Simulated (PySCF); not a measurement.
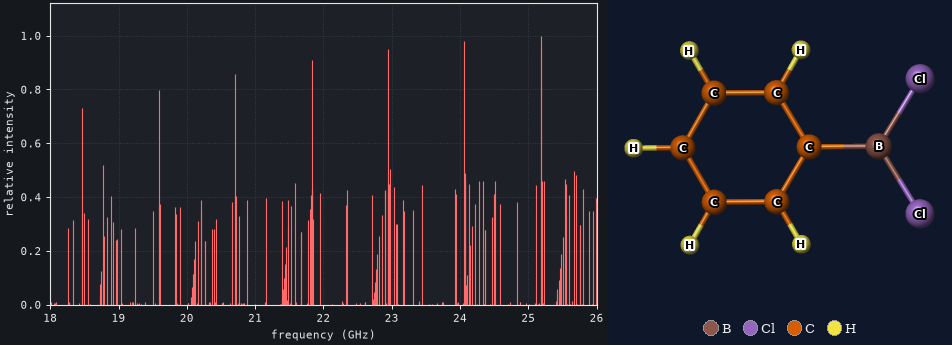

C₆H₅BCl₂ (BCl2Ph), SMILES ClB(Cl)c1ccccc1. Simulated rotational absorption lines between 18 and 26 GHz at 10 K: rigid rotor with the equilibrium constants and dipole of one optimised conformer (PBE0-D3(BJ)/def2-SVP, PySCF 2.14.0), commonest isotopes; no centrifugal distortion, hyperfine structure, internal rotation or nuclear-spin weights; lines within 1 MHz of each other are summed.

What are the rotational constants, and what kind of rotor is it?

Rotational constants A, B, C = 2.054, 0.7691, 0.5596 GHz; Ray's κ = −0.72, an asymmetric top on the prolate side.

Which dipole components drive the lines?

|μa|, |μb|, |μc| = 2.26, 0.00, 0.00 D; a-type lines carry 100 % of the intensity in this range.

Caveats: coarse grid, loose stop and no frequency check, small forces are noise and the end may be a saddle.

The PBE0-D3(BJ)/def2-SVP geometry optimisation behind this (14 atoms in its input) took 5.1 min (wall time) on one thread of Intel Xeon at 2.5 GHz, with a peak memory of 0.65 GiB. The host was shared with other jobs.
